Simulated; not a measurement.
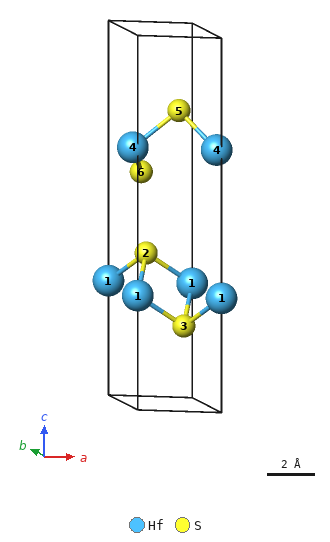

**Figure 1.** The starting structure (ball-and-stick view of the cell of the calculation, with the vacuum cut short, seen slightly off an axis; atoms are numbered from 1 in the order of the input). An atom can appear more than once, as a periodic image.

# Run report: HfS$_{2}$, geometry relaxation (part 1 of 2)

System: HfS$_{2}$ (slab, 6 atoms in the cell).
Method: DFT PBE+D3(BJ), scalar-relativistic, plane waves, PAW, no spin polarisation.

The input holds or restrains some coordinates. Forces given for the steps count only the free coordinates. Figures and captions count atoms from 1; the log counts them from 0 in places.

## The input
```yaml
crystal:
  lattice:
    - [3.6183568461, 0.0, 0.0]
    - [-1.8091784231, 3.1335889487, 0.0]
    - [0.0, 0.0, 23.321829506]
  atoms:
    - { symbol: Hf, position: [0.0, 0.0, 0.2553524878] }
    - { symbol: S, position: [0.3333333333, 0.6666666667, 0.3175701332] }
    - { symbol: S, position: [0.6666666667, 0.3333333333, 0.1929522724] }
    - { symbol: Hf, position: [1.0, 1.1666666667, 0.5263079934] }
    - { symbol: S, position: [0.6666666667, 0.5, 0.5887091681] }
    - { symbol: S, position: [0.3333333333, 0.8333333333, 0.4640902138] }
basis:
  ecutwfc: 420
kpoints:
  mp_grid: { grid: [9, 9, 1] }
hamiltonian:
  xc: pbe
  dispersion: d3bj
scf:
  occupations: { method: gaussian, width: 0.05 }
output:
  forces: true
  eigenvalues: true
relax:
  adjacent_minimum: "off"
  f_tol: 0.003
  max_steps: 20
  constraints: [{ site: 2 }, { sites: [0, 1, 3, 4, 5], fix: xy }]
efield:
  axis: 3
  dipole_correction: true
  ramp_width: 0.04
```

Machine: 4 threads of Arm Neoverse N1, 98 GiB of memory available, shared host.

Run as:
```bash
dft run input.yaml --threads 4 --pin off --max-ram 12288MiB --backend cpu --events-out ev --progress --plain --runs-dir out
```

## Output
```
Engine: dft, aarch64-unknown-linux-gnu
Pseudopotentials: kind: paw
Pseudopotential: Hf, paw, valence charge 26, recommended cutoff 420 eV (normal), Hf.paw
Pseudopotential: S, paw, valence charge 6, recommended cutoff 420 eV (normal), S.paw
Functional definition: PBE
  parameter kappa = 0.804
  parameter beta = 0.06672455060314922
  exchange = pbe_x(kappa = kappa, mu = beta*pi^2/3)
  correlation = pbe_c(beta = beta)
Crystal: 6 atoms, lattice volume = 264.433 Å³
Basis set: ecut = 420 eV, 5093 PW (Γ), exchange–correlation on 50×50×320 points (8 copies of the dense FFT grid, shifted against one another)
Bands: 46, of which v1, the nominal top of the filled ones, is band 38 counted from 1 (37 counted from 0)
Symmetry: 1 space group operations
k-points: 41 of 81 (time reversal used)
Non-local potential: Hf, projectors of the file, l = 0: 3, l = 1: 2, l = 2: 2, l = 3: 3
Non-local potential: S, projectors of the file, l = 0: 2, l = 1: 2, l = 2: 2
PAW form: soft (Blöchl's): semilocal exchange-correlation on the pseudo side does not see the compensation charge
PAW one-centre angular grid: Hf, 590 points (default); XC on 64 Gauss nodes
PAW one-centre angular grid: S, 110 points (default); XC on 64 Gauss nodes
Initial density: superposition of atomic densities (neutral atoms: chi_scale 0, normalization atom), corrected by the library's trained network
Initial wavefunctions: pseudopotential atomic-orbital guess
Functional: x = pbe(κ = 0.804, μ = 0.2195149727645171), c = pbe(β = 0.06672455060314922)
SCF iter   1: F=—  HF=-35061.961875 eV  |F-HF|=—  |Δ(HF+E_count)|=         —  Δρ=1.11e-3  dr2=3.37e-3  ethr=1.77e-3  p=-0.000 e·Å  D=-6.52e-7 V/Å  ΔV_dip=0.00 eV  dr2_dipole=1.99e-9  V_vac-E_F(+/−)=5.76/5.76 eV  ⟨swp⟩=7.3  Hψ=7951  notcnv=0  defer=11
efield: sawtooth ramp at fractional position 0.8708 (placed from the atoms, in the widest stretch of the axis that holds none; the zero of the levels goes with the place), width 0.0400; the density the first Hamiltonian is built on has a dipole p = -0.000 e·Å; the dipole correction subtracts the counter field D = -6.52e-7 V/Å, which shifts the + side's vacuum level by +0.00 eV against the − side's; the planar-averaged density in the ramp window peaks in size at 6.0e-5 e/Å³
preconditioner: auto → Resta (q_TF=auto, 2.216 Å⁻¹)  ε∞=3.3  [insulator: Δε(μ)=1.118 eV  Ē_g=11.712 eV  σ=0.050 eV  W_gap=1.00  n_scr=58 (ndim 8)  ℏωp=17.7 eV  f_vac=0.501  D(μ)=0.00/eV (n_scr^D=0)  ε∞_Penn≈3.3  vacuum switching on, ρ_ref=9.9e-3 e/Å³]
SCF iter   2: F=—  HF=-35061.962228 eV  |F-HF|=—  |Δ(HF+E_count)|=   3.53e-4  Δρ=6.41e-4  dr2=7.89e-4  ethr=4.44e-6  p=-0.000 e·Å  D=-1.12e-5 V/Å  ΔV_dip=0.00 eV  dr2_dipole=5.10e-9  V_vac-E_F(+/−)=5.76/5.76 eV  ⟨swp⟩=2.8  Hψ=4369  notcnv=0  defer=49
SCF iter   3: F=—  HF=-35061.962848 eV  |F-HF|=—  |Δ(HF+E_count)|=   6.20e-4  Δρ=2.61e-4  dr2=2.95e-4  ethr=1.04e-6  p=0.000 e·Å  D=6.01e-6 V/Å  ΔV_dip=-0.00 eV  dr2_dipole=6.18e-9  V_vac-E_F(+/−)=5.77/5.77 eV  ⟨swp⟩=2.0  Hψ=2278  notcnv=0  defer=49
SCF iter   4: F=—  HF=-35061.963075 eV  |F-HF|=—  |Δ(HF+E_count)|=   2.27e-4  Δρ=6.11e-5  dr2=4.47e-5  ethr=3.88e-7  p=-0.000 e·Å  D=-9.09e-6 V/Å  ΔV_dip=0.00 eV  dr2_dipole=3.21e-9  V_vac-E_F(+/−)=5.77/5.77 eV  ⟨swp⟩=2.2  Hψ=2377  notcnv=0  defer=49
SCF iter   5: F=—  HF=-35061.963202 eV  |F-HF|=—  |Δ(HF+E_count)|=   1.27e-4  Δρ=2.88e-5  dr2=4.65e-6  ethr=5.88e-8  p=0.000 e·Å  D=1.34e-7 V/Å  ΔV_dip=-0.00 eV  dr2_dipole=5.69e-10  V_vac-E_F(+/−)=5.77/5.77 eV  ⟨swp⟩=2.4  Hψ=2780  notcnv=0  defer=49
SCF iter   6: F=—  HF=-35061.963204 eV  |F-HF|=—  |Δ(HF+E_count)|=   1.72e-6  Δρ=1.36e-5  dr2=8.89e-7  ethr=6.11e-9  p=-0.000 e·Å  D=-6.12e-6 V/Å  ΔV_dip=0.00 eV  dr2_dipole=8.23e-10  V_vac-E_F(+/−)=5.77/5.77 eV  ⟨swp⟩=2.1  Hψ=2508  notcnv=0  defer=49
SCF iter   7: F=-35061.963204 eV  HF=-35061.963204 eV  |F-HF|=3.02e-7  |Δ(HF+E_count)|=   5.51e-7  Δρ=5.42e-6  dr2=1.63e-7  ethr=2.96e-10  p=0.000 e·Å  D=2.42e-6 V/Å  ΔV_dip=-0.00 eV  dr2_dipole=1.96e-9  V_vac-E_F(+/−)=5.77/5.77 eV  ⟨swp⟩=12.8  Hψ=9630  notcnv=0
SCF 1 converged in 7 iterations: F = -35061.963204 eV  dr2 = 1.63e-7
  greatest PAW one-centre occupation: 0.999 electrons in one spin orbital (limit 2), on the Hf atom at site 3 (counted from 0), in its partial waves of l = 0
relax step   1: F+E_penalty+E_count = -35061.96320404 eV  Δ(F+E_penalty+E_count) = +0.000e0 eV  max|allowed force component| = 2.326e-2 eV/Å  Δτ_max = 0.0000 Å  (7 SCF iters, dr2 threshold 2.25e-7 eV, accepted)
Initial density: handed on by an earlier stage of this run
Initial wavefunctions: those handed on with the density
iter 1 solved again at ethr=4.07e-5 eV; its pass at ethr=3.10e-3 eV (dr2=3.09e-2 eV) is discarded
SCF iter   1: F=—  HF=-35061.967435 eV  |F-HF|=—  |Δ(HF+E_count)|=         —  Δρ=3.73e-3  dr2=3.17e-2  ethr=4.07e-5  p=0.000 e·Å  D=2.40e-6 V/Å  ΔV_dip=-0.00 eV  dr2_dipole=1.36e-3  V_vac-E_F(+/−)=5.78/5.78 eV  ⟨swp⟩=2.0  Hψ=6328  notcnv=0  defer=100
efield: sawtooth ramp at fractional position 0.8708 (handed on by an earlier solve), width 0.0400; the density the first Hamiltonian is built on has a dipole p = 0.000 e·Å; the dipole correction subtracts the counter field D = 2.40e-6 V/Å, which shifts the + side's vacuum level by -0.00 eV against the − side's; the planar-averaged density in the ramp window peaks in size at 1.2e-7 e/Å³
preconditioner: auto → Resta (q_TF=auto, 2.216 Å⁻¹)  ε∞=3.3  [insulator: Δε(μ)=1.108 eV  Ē_g=11.713 eV  σ=0.050 eV  W_gap=1.00  n_scr=58 (ndim 8)  ℏωp=17.7 eV  f_vac=0.500  D(μ)=0.00/eV (n_scr^D=0)  ε∞_Penn≈3.3  vacuum switching on, ρ_ref=9.9e-3 e/Å³]
SCF iter   2: F=—  HF=-35061.964220 eV  |F-HF|=—  |Δ(HF+E_count)|=   3.22e-3  Δρ=1.82e-3  dr2=8.96e-3  ethr=4.07e-5  p=0.010 e·Å  D=6.54e-3 V/Å  ΔV_dip=-0.15 eV  dr2_dipole=1.18e-3  V_vac-E_F(+/−)=5.66/5.81 eV  ⟨swp⟩=2.0  Hψ=2393  notcnv=0  defer=100
SCF iter   3: F=—  HF=-35061.963824 eV  |F-HF|=—  |Δ(HF+E_count)|=   3.96e-4  Δρ=1.12e-3  dr2=4.21e-3  ethr=1.18e-5  p=-0.002 e·Å  D=-1.17e-3 V/Å  ΔV_dip=0.03 eV  dr2_dipole=5.48e-4  V_vac-E_F(+/−)=5.80/5.77 eV  ⟨swp⟩=2.0  Hψ=3424  notcnv=0  defer=100
SCF iter   4: F=—  HF=-35061.963596 eV  |F-HF|=—  |Δ(HF+E_count)|=   2.28e-4  Δρ=1.51e-4  dr2=5.43e-5  ethr=5.54e-6  p=0.001 e·Å  D=7.98e-4 V/Å  ΔV_dip=-0.02 eV  dr2_dipole=1.17e-5  V_vac-E_F(+/−)=5.77/5.79 eV  ⟨swp⟩=2.0  Hψ=2184  notcnv=0  defer=100
SCF iter   5: F=—  HF=-35061.963648 eV  |F-HF|=—  |Δ(HF+E_count)|=   5.22e-5  Δρ=6.88e-5  dr2=4.74e-5  ethr=7.15e-8  p=-0.000 e·Å  D=-9.61e-5 V/Å  ΔV_dip=0.00 eV  dr2_dipole=9.79e-6  V_vac-E_F(+/−)=5.78/5.78 eV  ⟨swp⟩=3.0  Hψ=3238  notcnv=0  defer=100
SCF iter   6: F=—  HF=-35061.963643 eV  |F-HF|=—  |Δ(HF+E_count)|=   5.07e-6  Δρ=3.63e-5  dr2=1.91e-6  ethr=6.23e-8  p=0.000 e·Å  D=2.68e-4 V/Å  ΔV_dip=-0.01 eV  dr2_dipole=4.72e-8  V_vac-E_F(+/−)=5.78/5.79 eV  ⟨swp⟩=2.0  Hψ=2165  notcnv=0  defer=100
SCF iter   7: F=—  HF=-35061.963683 eV  |F-HF|=—  |Δ(HF+E_count)|=   3.99e-5  Δρ=7.84e-6  dr2=4.14e-7  ethr=2.51e-9  p=0.000 e·Å  D=2.19e-4 V/Å  ΔV_dip=-0.01 eV  dr2_dipole=1.38e-9  V_vac-E_F(+/−)=5.78/5.78 eV  ⟨swp⟩=2.1  Hψ=3224  notcnv=0  defer=100
SCF iter   8: F=-35061.963683 eV  HF=-35061.963683 eV  |F-HF|=6.77e-10  |Δ(HF+E_count)|=   4.13e-8  Δρ=2.82e-6  dr2=1.45e-8  ethr=4.45e-11  p=0.000 e·Å  D=2.22e-4 V/Å  ΔV_dip=-0.01 eV  dr2_dipole=6.73e-10  V_vac-E_F(+/−)=5.78/5.78 eV  ⟨swp⟩=12.7  Hψ=10656  notcnv=0
SCF 2 converged in 8 iterations: F = -35061.963683 eV  dr2 = 1.45e-8
  greatest PAW one-centre occupation: 0.999 electrons in one spin orbital (limit 2), on the Hf atom at site 0 (counted from 0), in its partial waves of l = 0
relax step   2: F+E_penalty+E_count = -35061.96368275 eV  Δ(F+E_penalty+E_count) = -4.787e-4 eV  max|allowed force component| = 5.866e-2 eV/Å  Δτ_max = 0.0844 Å  (8 SCF iters, dr2 threshold 3.38e-8 eV, accepted)
SCF iter   1: F=—  HF=-35061.964207 eV  |F-HF|=—  |Δ(HF+E_count)|=         —  Δρ=9.61e-4  dr2=2.20e-3  ethr=2.82e-5  p=0.000 e·Å  D=2.22e-4 V/Å  ΔV_dip=-0.01 eV  dr2_dipole=8.70e-5  V_vac-E_F(+/−)=5.78/5.79 eV  ⟨swp⟩=3.0  Hψ=3789  notcnv=0  defer=100
efield: sawtooth ramp at fractional position 0.8708 (handed on by an earlier solve), width 0.0400; the density the first Hamiltonian is built on has a dipole p = 0.000 e·Å; the dipole correction subtracts the counter field D = 2.22e-4 V/Å, which shifts the + side's vacuum level by -0.01 eV against the − side's; the planar-averaged density in the ramp window peaks in size at 1.1e-7 e/Å³
preconditioner: auto → Resta (q_TF=auto, 2.216 Å⁻¹)  ε∞=3.3  [insulator: Δε(μ)=1.114 eV  Ē_g=11.711 eV  σ=0.050 eV  W_gap=1.00  n_scr=58 (ndim 8)  ℏωp=17.7 eV  f_vac=0.501  D(μ)=0.00/eV (n_scr^D=0)  ε∞_Penn≈3.3  vacuum switching on, ρ_ref=9.9e-3 e/Å³]
SCF iter   2: F=—  HF=-35061.963959 eV  |F-HF|=—  |Δ(HF+E_count)|=   2.48e-4  Δρ=4.70e-4  dr2=6.03e-4  ethr=2.90e-6  p=-0.002 e·Å  D=-1.47e-3 V/Å  ΔV_dip=0.03 eV  dr2_dipole=6.49e-5  V_vac-E_F(+/−)=5.81/5.77 eV  ⟨swp⟩=2.0  Hψ=2686  notcnv=0  defer=100
SCF iter   3: F=—  HF=-35061.963929 eV  |F-HF|=—  |Δ(HF+E_count)|=   3.00e-5  Δρ=2.90e-4  dr2=2.76e-4  ethr=7.93e-7  p=0.000 e·Å  D=3.41e-4 V/Å  ΔV_dip=-0.01 eV  dr2_dipole=2.90e-5  V_vac-E_F(+/−)=5.77/5.78 eV  ⟨swp⟩=2.0  Hψ=3214  notcnv=0  defer=100
SCF iter   4: F=—  HF=-35061.963914 eV  |F-HF|=—  |Δ(HF+E_count)|=   1.44e-5  Δρ=4.13e-5  dr2=4.99e-6  ethr=3.63e-7  p=-0.000 e·Å  D=-1.19e-4 V/Å  ΔV_dip=0.00 eV  dr2_dipole=1.18e-6  V_vac-E_F(+/−)=5.78/5.78 eV  ⟨swp⟩=2.0  Hψ=2202  notcnv=0  defer=100
SCF iter   5: F=—  HF=-35061.964059 eV  |F-HF|=—  |Δ(HF+E_count)|=   1.44e-4  Δρ=1.82e-5  dr2=2.26e-6  ethr=6.57e-9  p=0.000 e·Å  D=1.21e-4 V/Å  ΔV_dip=-0.00 eV  dr2_dipole=5.17e-7  V_vac-E_F(+/−)=5.78/5.78 eV  ⟨swp⟩=3.0  Hψ=3285  notcnv=0  defer=100
SCF iter   6: F=-35061.964058 eV  HF=-35061.964058 eV  |F-HF|=1.14e-8  |Δ(HF+E_count)|=   1.59e-7  Δρ=8.81e-6  dr2=1.69e-7  ethr=2.83e-10  p=0.000 e·Å  D=3.49e-5 V/Å  ΔV_dip=-0.00 eV  dr2_dipole=7.50e-9  V_vac-E_F(+/−)=5.78/5.78 eV  ⟨swp⟩=11.1  Hψ=9878  notcnv=0
SCF 3 converged in 6 iterations: F = -35061.964058 eV  dr2 = 1.69e-7
relax step   3: F+E_penalty+E_count = -35061.96405838 eV  Δ(F+E_penalty+E_count) = -3.756e-4 eV  max|allowed force component| = 5.493e-3 eV/Å  Δτ_max = 0.0228 Å  (6 SCF iters, dr2 threshold 2.15e-7 eV, accepted)
```
